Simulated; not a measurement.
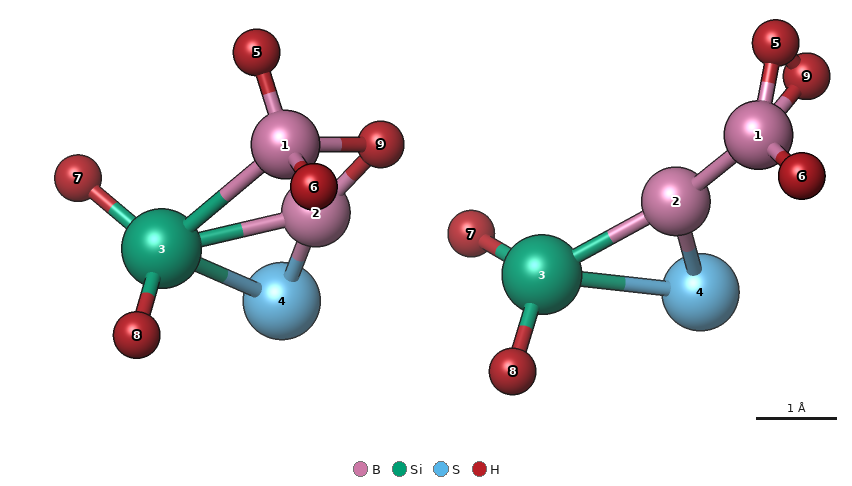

Two geometries of B2SiH5S (charge +1), drawn at one scale. One is the start of a relaxation, the other its converged end. A ball-and-stick model, seen from a free direction.

Method: RKS PBE-D4/def2-SVP. (force threshold 0.03 eV/Å; at most 250 steps)

Question: Which of the two is the end point?

Answer: The left one is the relaxed one. H5 moves most after the best rigid fit: 1.17 Å. Largest moves by element: H 1.17 Å, B 1.01 Å, Si 0.69 Å, S 0.30 Å. Some distances before and after: H5–H9 0.704 → 2.085 Å, B1–Si3 3.502 → 2.275 Å, B2–H9 2.286 → 1.297 Å, B1–H9 1.150 → 1.449 Å. Bond angles that change, for instance: B1–B2–Si3 155.4° → 76.0°, H5–B1–H9 34.9° → 102.8°, B2–B1–H9 109.9° → 48.9°. Among other motions, torsion angles change about B2–S4 by about 165°. After 26 accepted moves (28 points after the start) the energy has fallen by 86.0 kcal/mol. Largest force component: 6.7 eV/Å at the start, 0.026 eV/Å at the end. The line search rejected the trial steps at points 14, 23 of the run, counted from 0. Cost: 49 s on 2 threads of Intel Xeon Platinum 8259CL @ 2.50GHz, with other jobs on the host.
